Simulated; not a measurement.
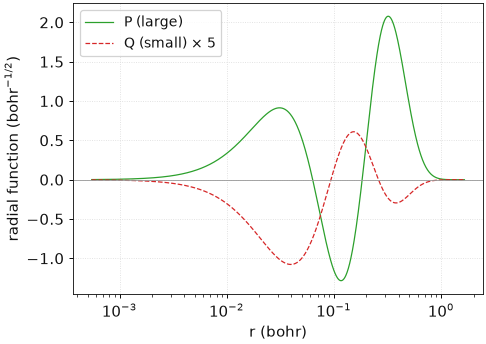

System: U⁴⁵⁺ (Z = 92, 47 electrons), configuration [Kr] 4d10 4f1 (4f5/2: 1). Method: Dirac Kohn-Sham, PBE, spin-unpolarised, spherical densities, point nucleus; computed with the in-house radial solver.

The plot shows the large and small radial components of the 4p3/2 spinor.

**What does the plot show?**

The spinor has κ = −2: the large component has l = 1 and 2 radial nodes (r = 0.0631 and 0.183 bohr), the small one has l = 2. The small component carries 0.38 % of the norm; ⟨r⟩ = 0.327 bohr and the eigenvalue is −2767 eV.

Timing: the run behind this took 0.14 s (wall time) on one thread (processor not recorded).
